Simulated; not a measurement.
**SnSeS (1T monolayer): converging the G0W0 gap**

Aim: see how the G0W0 gap of SnSeS (1T monolayer) on PBE moves with empty bands and screening cutoff, and what each rung costs.

Main program and level: unnamed code; G0W0 on PBE, plane waves, PAW; PAW set soft_1.

## (1) Starting point

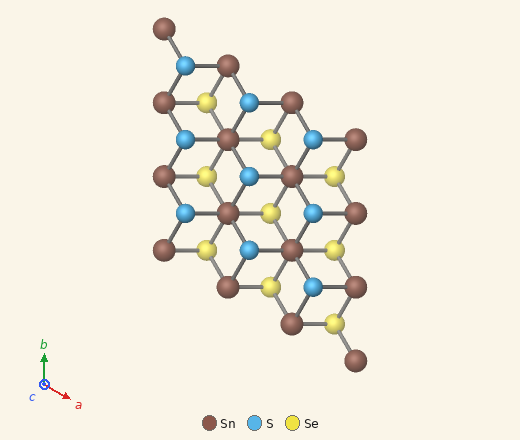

The cell as given, from above (tin brown, sulfur blue, selenium yellow). 3×3×1 cells are drawn. Some periodic images of atoms are drawn too.

The cell holds 3 atoms: 1 Sn, 1 S and 1 Se. Cell: a = 3.748 Å, b = 3.748 Å, c = 29.400 Å, α = 90.0°, β = 90.0°, γ = 120.0°. Vacuum lies along c.

The structure was relaxed with PBE-D3(BJ). The runs that relaxed it are not among those shown. The Coulomb interaction is cut off across the vacuum.

## (2) 175 empty bands, screening to 36 eV

G0W0 replaces the xc potential by the self-energy, built once from these orbitals. Only a window of levels is corrected, while the sums run over the empty bands that the input names. This step takes PAW set soft_1 files.

input.yaml reads:

```yaml
crystal:
  lattice:
    - [3.7481287437, 0.0, 0.0]
    - [-1.8740643718, 3.2459747087, 0.0]
    - [0.0, 0.0, 29.4]
  atoms:
    - { symbol: Sn, position: [0.0, 0.0, 0.5026622062] }
    - { symbol: S, position: [0.3333333333, 0.6666666667, 0.5523845853] }
    - { symbol: Se, position: [0.6666666667, 0.3333333333, 0.4476154147] }
  periodic: [true, true, false]
kpoints:
  mp_grid: { grid: [6, 6, 1] }
hamiltonian:
  xc: pbe
  pseudopotentials: { kind: paw, paw: { folder: soft_1 } }
scf:
  occupations: { method: fixed }
gw:
  n_empty_bands: 175
  ecut_chi: 36
  qp_bands: [v2, c2]
  qp_kpoints: band_edges
  screening: { model: contour_deformation }
```

Command:

```sh
$ dft run input.yaml --threads 4 --pin off --max-ram 17510MiB --backend cpu --events-out ev --progress --plain --runs-dir out
```

Numbers of over 12 decimals in the logs are rounded to 6 here.

Output:

```text
Engine: dft, aarch64-unknown-linux-gnu
Pseudopotentials: kind: paw
Pseudopotential: Sn, paw, valence charge 14, recommended cutoff 420 eV (normal), soft_1/Sn.paw
Pseudopotential: S, paw, valence charge 6, recommended cutoff 420 eV (normal), soft_1/S.paw
Pseudopotential: Se, paw, valence charge 16, recommended cutoff 420 eV (normal), soft_1/Se.paw
Functional definition: PBE
  parameter kappa = 0.804
  parameter beta = 0.066725
  exchange = pbe_x(kappa = kappa, mu = beta*pi^2/3)
  correlation = pbe_c(beta = beta)
Crystal: 3 atoms, lattice volume = 357.690 Å³
Basis set: ecut = 420 eV, 7023 PW (Γ)
Bands: 22, of which v1, the nominal top of the filled ones, is band 18 counted from 1 (17 counted from 0)
Symmetry: 6 space group operations
Space group: P3m1 (ITA 156), of the structure as read, at distance tolerance 7.1e-5 Å
k-points: 7 of 36 (time reversal used)
Non-local potential: Sn, projectors of the file, l = 0: 2, l = 1: 2, l = 2: 2, l = 3: 1
Non-local potential: S, projectors of the file, l = 0: 2, l = 1: 2, l = 2: 1
Non-local potential: Se, projectors of the file, l = 0: 2, l = 1: 2, l = 2: 3, l = 3: 1
PAW form: soft (Blöchl's): semilocal exchange-correlation on the pseudo side does not see the compensation charge
PAW one-centre angular grid: Sn, 590 points (default); XC on 64 Gauss nodes
PAW one-centre angular grid: S, 110 points (default); XC on 64 Gauss nodes
PAW one-centre angular grid: Se, 590 points (default); XC on 64 Gauss nodes
Initial density: superposition of atomic densities (neutral atoms: chi_scale 0, normalization atom)
Initial wavefunctions: pseudopotential atomic-orbital guess
Functional: x = pbe(κ = 0.804, μ = 0.219515), c = pbe(β = 0.066725)
SCF iter   1: F=—  HF=-12396.870534 eV  |F-HF|=—  |Δ(HF+E_count)|=         —  Δρ=1.60e-2  dr2=1.50e0  ethr=3.10e-3  ⟨swp⟩=7.9  Hψ=814  notcnv=0  defer=13
preconditioner: auto → none  [insulator: Δε(μ)=1.190 eV  Ē_g=15.374 eV  n_scr=16 (ndim 8)  ℏωp=10.0 eV  f_vac=0.763  ε∞_Penn≈1.4]
SCF iter   2: F=—  HF=-12396.610351 eV  |F-HF|=—  |Δ(HF+E_count)|=   2.60e-1  Δρ=9.01e-3  dr2=1.11e0  ethr=3.10e-3  ⟨swp⟩=5.0  Hψ=419  notcnv=0  defer=12
SCF iter   3: F=—  HF=-12396.705922 eV  |F-HF|=—  |Δ(HF+E_count)|=   9.56e-2  Δρ=8.05e-3  dr2=2.28e0  ethr=3.07e-3  ⟨swp⟩=5.4  Hψ=318  notcnv=0  defer=13
SCF iter   4: F=—  HF=-12396.470830 eV  |F-HF|=—  |Δ(HF+E_count)|=   2.35e-1  Δρ=3.76e-3  dr2=7.12e-2  ethr=3.07e-3  ⟨swp⟩=4.4  Hψ=270  notcnv=0  defer=13
SCF iter   5: F=—  HF=-12396.461652 eV  |F-HF|=—  |Δ(HF+E_count)|=   9.18e-3  Δρ=1.78e-3  dr2=7.31e-3  ethr=1.98e-4  ⟨swp⟩=4.4  Hψ=292  notcnv=0  defer=14
SCF iter   6: F=—  HF=-12396.462276 eV  |F-HF|=—  |Δ(HF+E_count)|=   6.24e-4  Δρ=3.09e-4  dr2=2.35e-4  ethr=2.03e-5  ⟨swp⟩=3.6  Hψ=264  notcnv=0  defer=14
SCF iter   7: F=—  HF=-12396.462338 eV  |F-HF|=—  |Δ(HF+E_count)|=   6.19e-5  Δρ=6.58e-5  dr2=1.66e-5  ethr=6.52e-7  ⟨swp⟩=3.9  Hψ=354  notcnv=0  defer=14
SCF iter   8: F=—  HF=-12396.462342 eV  |F-HF|=—  |Δ(HF+E_count)|=   3.83e-6  Δρ=2.08e-5  dr2=1.02e-6  ethr=4.60e-8  ⟨swp⟩=3.4  Hψ=313  notcnv=0  defer=14
SCF iter   9: F=—  HF=-12396.462343 eV  |F-HF|=—  |Δ(HF+E_count)|=   8.03e-7  Δρ=6.10e-6  dr2=1.01e-7  ethr=2.84e-9  ⟨swp⟩=3.1  Hψ=306  notcnv=0  defer=14
SCF iter  10: F=-12396.462343 eV  HF=-12396.462343 eV  |F-HF|=4.07e-9  |Δ(HF+E_count)|=   3.99e-8  Δρ=1.13e-6  dr2=7.78e-9  ethr=2.78e-10  ⟨swp⟩=15.7  Hψ=904  notcnv=0
SCF 1 converged in 10 iterations: F = -12396.462343 eV  dr2 = 7.78e-9
  greatest PAW one-centre occupation: 1.000 electrons in one spin orbital (limit 2), on the Se atom at site 2 (counted from 0), in its partial waves of l = 2
NSCF: frozen V_eff on 7 k-points
G₀W₀ screening: q 1/7
[... further progress lines ...]
SCF converged after 10 iterations
Free energy (F): -12396.462343 eV
Harris-Foulkes:  -12396.462343 eV  (|F-HF|=4.07e-9)
Internal energy: -12396.462343 eV  (E = F + TS)
E sigma→0 (E₀):  -12396.462343 eV
Fermi energy:    -6.152149 eV
--- Per-component energies (eV) ---
  E_band       = -979.523490
  E_kinetic    = 383.867968
  E_local      = -60991.581341  (includes V_loc(G=0)·N_el)
  E_nonlocal   = -174.819854
  E_hartree    = 30289.704692
  E_xc         = -298.572840
  E_vxc        = -251.758116  (∫ρ·V_xc dr)
  E_paw        = -7110.344838  (= ΣΔE_a)
  E_vpaw       = -524.637580  (= ΣTr[D̂ρ^β])
  E_aug_tail   = -0.000080  (compensation charges beyond the density's cutoff)
  E_ewald      = 25505.283951
  E_smearing   = -0.000000  (= −TS)
  E_closure    = 0.000000  (closes the sum)
  Σ components = -12396.462343   (vs F -12396.462343, Δ=0.00e0)
--- Band table (eV; the first three rows and the last of 7) ---
  k-point 0: bands = [... 14 lower, -7.0841, -7.0841, -6.1521, -6.1521, -4.4241, -2.8354, -1.3237, -1.3237]
  k-point 1: bands = [... 14 lower, -7.5874, -7.4506, -7.2030, -6.2309, -3.8195, -2.0925, -1.0540, -0.7684]
  k-point 2: bands = [... 14 lower, -8.4899, -8.3126, -7.0000, -6.4735, -4.6924, -1.8209, -0.5639, -0.2086]
  k-point 6: bands = [... 14 lower, -9.8217, -9.5444, -7.1866, -7.0375, -4.1596, -0.7465, -0.6381, 0.6052]
--- G₀W₀: contour deformation, 7 samples at zero and on the imaginary axis and 3 off it, 36 q-points, 175 empty bands' worth ---
  eigenvalues of the whole cell's RPA ε∞ on this k-mesh (on a slab, of 1 + 4πα/V) = 1.1646, 2.9675, 2.9675; static W/v taken at q = 0 is 0.538385
  gw.qp_kpoints: band_edges: 5 of 7 stored k-points solved, in 1 pass; an edge of the gap read off the rows below is read off those points alone
    valence top: of the k-points left out ik 4 came nearest to being solved in a further pass, in band 18 (counted from 1, as in the quasiparticle table): it holds the edge there only if its correction is more favourable than any solved in that band by at least 0.582 eV; those differ by 0.140 eV
    conduction bottom: of the k-points left out ik 5 came nearest to being solved in a further pass, in band 19 (counted from 1, as in the quasiparticle table): it holds the edge there only if its correction is more favourable than any solved in that band by at least 0.872 eV; those differ by 0.166 eV
    ik  band        ε_KS         Σx   Σc(E_QP)       V_xc       Z   E_QP_lin       E_QP  E_QP is
     0    17     -6.1521   -17.6267     1.8942   -15.5570  0.7319    -6.3286    -6.3276  root
     0    18     -6.1521   -17.6267     1.8942   -15.5570  0.7319    -6.3286    -6.3276  root
     0    19     -4.4241   -11.0856    -2.6106   -14.6204  0.7633    -3.4706    -3.4999  root
     0    20     -2.8354    -8.1679    -3.4059   -12.3822  0.7722    -2.0046    -2.0269  root
     1    17     -7.2030   -16.8989     2.5227   -14.0236  0.7069    -7.5616    -7.5555  root
     1    18     -6.2309   -17.6654     1.9434   -15.5471  0.7290    -6.4068    -6.4058  root
     1    19     -3.8195   -11.7211    -2.8115   -15.5789  0.7438    -2.7227    -2.7731  root
     1    20     -2.0925    -7.7547    -3.4333   -12.0035  0.7680    -1.2589    -1.2770  root
     2    17     -7.0000   -17.3388     2.4913   -14.5230  0.7111    -7.3291    -7.3244  root
     2    18     -6.4735   -17.6462     2.0520   -15.3877  0.7232    -6.6815    -6.6800  root
     2    19     -4.6924   -10.7058    -2.6625   -14.3062  0.7525    -3.7200    -3.7545  root
     2    20     -1.8209    -7.8097    -3.5001   -12.1402  0.7628    -0.9732    -0.9904  root
     3    17     -6.9797   -17.3413     2.4227   -14.5962  0.7104    -7.3063    -7.3021  root
     3    18     -6.5977   -17.6408     2.1052   -15.3143  0.7198    -6.8209    -6.8190  root
     3    19     -5.2160   -10.6489    -2.4716   -14.0012  0.7551    -4.3043    -4.3354  root
     3    20     -1.9293    -7.6562    -3.5102   -11.9790  0.7758    -1.0878    -1.1166  root
     6    17     -7.1866   -17.3294     2.5614   -14.4597  0.7007    -7.4994    -7.4947  root
     6    18     -7.0375   -17.1856     2.3111   -14.5594  0.7125    -7.3571    -7.3526  root
     6    19     -4.1596   -11.1236    -2.8040   -14.9430  0.7397    -3.0980    -3.1442  root
     6    20     -0.7465    -7.8390    -3.7099   -12.4278  0.7580     0.1755     0.1325  root
```

Elapsed: 62 s, on 4 threads of Arm Neoverse V1, shared host; peak memory 1.7 GiB; 3.9 min of CPU time.

Numbers from this step:

```
bands summed                                 : 193
plane waves in the screening matrix          : 167
q-points in the mesh                         : 36
G0W0 gap on the mesh                         : 1.992 eV
k of the valence top                         : 0, 0, 0
k of the conduction bottom                   : 0, -0.5, 0
starting gap on the mesh                     : 0.9362 eV
Z at the valence top                         : 0.7319
Z at the conduction bottom                   : 0.7551
least direct G0W0 gap on the computed points : 2.484 eV
```

The gap on the mesh goes from 0.94 eV to 1.99 eV, a correction of +1.06 eV. Between the two edge states, bare exchange in place of the xc potential would open the gap by 5.42 eV, and correlation takes back 4.37 eV.

## (3) 425 empty bands, screening to 65 eV

Bands and screening cutoff are moved together, since each hides the error of the other.

Changes to input.yaml since step 2:

```diff
@@ -17,5 +17,6 @@
   occupations: { method: fixed }
+  convergence: { dr2_threshold: 1.0e-10 }
 gw:
-  n_empty_bands: 175
-  ecut_chi: 36
+  n_empty_bands: 425
+  ecut_chi: 65.0
   qp_bands: [v2, c2]
```

Output:

```text
[...]
Crystal: 3 atoms, lattice volume = 357.690 Å³
Basis set: ecut = 420 eV, 7023 PW (Γ)
Bands: 22, of which v1, the nominal top of the filled ones, is band 18 counted from 1 (17 counted from 0)
[... 1 set-up line as in the run before ...]
[...]
k-points: 7 of 36 (time reversal used)
[...]
SCF iter   1: F=—  HF=-12396.870534 eV  |F-HF|=—  |Δ(HF+E_count)|=         —  Δρ=1.60e-2  dr2=1.50e0  ethr=3.10e-3  ⟨swp⟩=7.9  Hψ=814  notcnv=0  defer=13
[...]
SCF iter  14: F=-12396.462343 eV  HF=-12396.462343 eV  |F-HF|=7.28e-11  |Δ(HF+E_count)|=  2.18e-11  Δρ=3.65e-8  dr2=3.77e-11  ethr=1.00e-12  ⟨swp⟩=2.6  Hψ=418  notcnv=0
SCF 1 converged in 14 iterations: F = -12396.462343 eV  dr2 = 3.77e-11
[...]
NSCF: frozen V_eff on 7 k-points
G₀W₀ screening: q 1/7
[... further progress lines ...]
SCF converged after 14 iterations
Free energy (F): -12396.462343 eV
[...]
Internal energy: -12396.462343 eV  (E = F + TS)
E sigma→0 (E₀):  -12396.462343 eV
Fermi energy:    -6.152153 eV
[...]
--- Band table (eV; the first three rows and the last of 7) ---
  k-point 0: bands = [... 14 lower, -7.0841, -7.0841, -6.1522, -6.1522, -4.4241, -2.8354, -1.3237, -1.3237]
  k-point 1: bands = [... 14 lower, -7.5874, -7.4507, -7.2030, -6.2309, -3.8195, -2.0925, -1.0540, -0.7684]
  k-point 2: bands = [... 14 lower, -8.4899, -8.3126, -7.0000, -6.4735, -4.6924, -1.8209, -0.5639, -0.2086]
  k-point 6: bands = [... 14 lower, -9.8217, -9.5445, -7.1866, -7.0375, -4.1596, -0.7465, -0.6381, 0.6052]
[...]
0    17     -6.1522   -17.6267     1.6092   -15.5570  0.7253    -6.6201    -6.6126  root
     0    18     -6.1522   -17.6267     1.6092   -15.5570  0.7253    -6.6201    -6.6126  root
     0    19     -4.4241   -11.0856    -2.8644   -14.6204  0.7575    -3.7436    -3.7537  root
     0    20     -2.8354    -8.1679    -3.6214   -12.3822  0.7699    -2.2314    -2.2425  root
     1    17     -7.2030   -16.8989     2.2946   -14.0236  0.7023    -7.8016    -7.7836  root
     1    18     -6.2309   -17.6654     1.6662   -15.5471  0.7221    -6.6901    -6.6829  root
     1    19     -3.8195   -11.7210    -3.1100   -15.5789  0.7382    -3.0497    -3.0716  root
     1    20     -2.0925    -7.7547    -3.6578   -12.0035  0.7672    -1.4939    -1.5016  root
[...]
6    17     -7.1866   -17.3294     2.3357   -14.4597  0.6948    -7.7353    -7.7206  root
     6    18     -7.0375   -17.1856     2.0772   -14.5594  0.7071    -7.6021    -7.5866  root
     6    19     -4.1596   -11.1236    -3.0864   -14.9430  0.7345    -3.4065    -3.4267  root
     6    20     -0.7465    -7.8389    -3.9484   -12.4278  0.7532    -0.0859    -0.1061  root
```

The job ended after 5.2 min (4 threads; peak memory 4.3 GiB; 20 min of CPU time).

This step gave:

```yaml
bands_summed: 443
plane_waves_in_the_screening_matrix: 465
q_points_in_the_mesh: 36
g0w0_gap_on_the_mesh: 2.019 eV
k_of_the_valence_top: 0, 0, 0
k_of_the_conduction_bottom: 0, -0.5, 0
starting_gap_on_the_mesh: 0.9362 eV
z_at_the_valence_top: 0.7253
z_at_the_conduction_bottom: 0.7505
least_direct_g0w0_gap_on_the_computed_points: 2.479 eV
```

Against the run with 6×6×1 mesh, 175 empty bands, screening to 36 eV, PAW set soft_1 files, the gap moves by +0.03 eV.

## (4) The runs together

Times are wall times on 4 threads of Arm Neoverse V1, shared host, good to a factor of about two.

```csv
mesh,files,frequency,bands summed,cutoff (eV),start (eV),G0W0 (eV),time,host memory (GiB)
6×6×1,PAW set soft_1,contour deformation,193,36,0.936,1.992,62 s,1.7
6×6×1,PAW set soft_1,contour deformation,443,65,0.936,2.019,5.2 min,4.3
```

How the two edges are built up, in eV (the quasiparticle level is the starting level plus Σx plus Σc less Vxc):

```csv
run,edge,start,Σx,Σc,Vxc,Z,QP
193 bands,valence top,-6.15,-17.63,1.89,-15.56,0.73,-6.33
193 bands,conduction bottom,-5.22,-10.65,-2.47,-14.00,0.76,-4.34
443 bands,valence top,-6.15,-17.63,1.61,-15.56,0.73,-6.61
443 bands,conduction bottom,-5.22,-10.65,-2.73,-14.00,0.75,-4.59
```

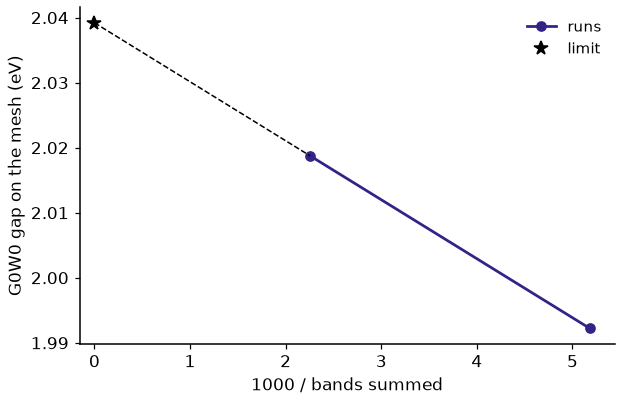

The gap against one over the number of bands; the dashed line carries the two highest rungs to the limit.

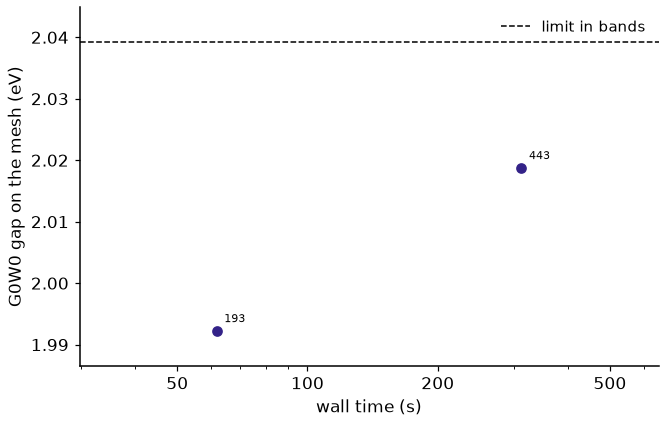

Result against wall time.

## (5) Summary of results

| Item | Value |
| --- | --- |
| 193 bands, 36 eV | 1.992 eV |
| 443 bands, 65 eV | 2.019 eV |
| estimated limit in bands and cutoff | 2.04 eV |
| mesh and start | 6×6×1, PBE |

A line in one over the bands through the two rungs gives 2.04 eV, +0.02 eV from the top rung; with two points alone it is an unchecked estimate. The rungs stand 0.05 eV (193 bands) and 0.02 eV (443 bands) from it. From 193 to 443 bands the gap moves by +0.03 eV while the time grows 5.1-fold. Σc changes by −0.29 eV at the valence top and −0.26 eV at the conduction bottom, so the levels themselves move more than the gap between them. Gaps are over the mesh's points; an edge off the mesh would be missed. The mesh in the plane is coarse for a sheet; gap and any exciton binding can still move on denser ones. The many-body steps are scalar-relativistic: spin-orbit coupling is not in them.

[Paths, hosts, dates, memory and timing lines, banners, echoed tables and standing remarks are left out of the program output.]

[Logs are printed without paths, hosts, clocks, repeated set-up lines and the standing remarks that a program may print on its own settings, such as how far it seeks lower states.]

[Runs of the session that timed out or met a known fault of the program may be left out.]

[Cells called generated may have been cut or substituted from an entry of the Crystallography Open Database or the Materials Project.]

[Hosts, paths, dates, database ids (printed as entryN), source tags and the programs' standing remarks are cut or masked in the printed files.]
